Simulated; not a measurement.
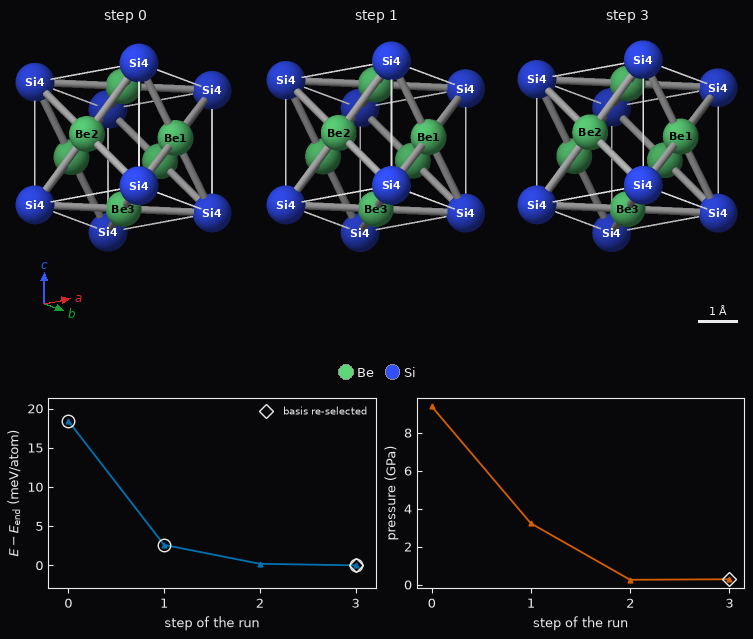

Frames of a relaxation of crystalline Be3Si (built on the Cu3Au (L1_2)_221 type) (coarse preliminary run), marked on the history of the run. The picture is a ball-and-stick view of the cell of the calculation, seen from a free direction.

Case: Cu3Au (L1_2) type (Pm-3m, No. 221).

The calculation used an electronic-structure code, DFT PBE, scalar-relativistic, plane waves, PAW.

Input
```yaml
crystal:
  lattice:
    - [3.3257914523, 0.0, 0.0]
    - [0.0, 3.3257914523, 0.0]
    - [0.0, 0.0, 3.3257914523]
  atoms:
    - { symbol: Be, position: [0.0, 0.5, 0.5] }
    - { symbol: Be, position: [0.5, 0.0, 0.5] }
    - { symbol: Be, position: [0.5, 0.5, 0.0] }
    - { symbol: Si, position: [0.0, 0.0, 0.0] }
basis:
  ecutwfc: 420
kpoints:
  mp_grid: { grid: [6, 6, 6] }
hamiltonian:
  xc: pbe
scf:
  occupations: { method: gaussian, width: 0.1 }
  lower_state_search: "off"
output:
  forces: true
  stress: true
  eigenvalues: true
relax:
  adjacent_minimum: "off"
  f_tol: 0.04
  max_steps: 70
  cell: { stress_tol: 0.4 }
```

Run as
```bash
dft run input.yaml --threads 1 --pin off --max-ram 2560MiB --backend cpu --events-out ev --progress --plain --runs-dir out
```

**What happens along the run?**

Over 2 accepted moves (3 points after the start) the energy falls by 18.4 meV per atom. All forces vanish by symmetry, so only the cell relaxes. The pressure goes from 9.39 to 0.29 GPa. At 1 point the geometry stayed and the basis and grid were re-selected for the new cell (energy shift of 0.2 meV per atom at most each time). The atoms keep their places relative to the cell (all moves are under 0.005 Å). The drawn cell changes as follows: a = b = c 3.326 → 3.401 Å (+2.3 %); the volume changes by +7.0 %. Some distances before and after: Be1–Si4 2.352 → 2.405 Å. The space group stays Pm-3m (No. 221). From step 0 to 1: volume +4.5 %, energy −15.8 meV per atom. From step 1 to 3: volume +2.4 %, energy −2.6 meV per atom.

Time and hardware: the PBE cell relaxation behind this (4 atoms in its input) took 3.1 s (wall time) on one thread of Arm Neoverse V1, with a peak memory of 0.27 GiB. The host was shared, so the time is rough. The program was a development build.
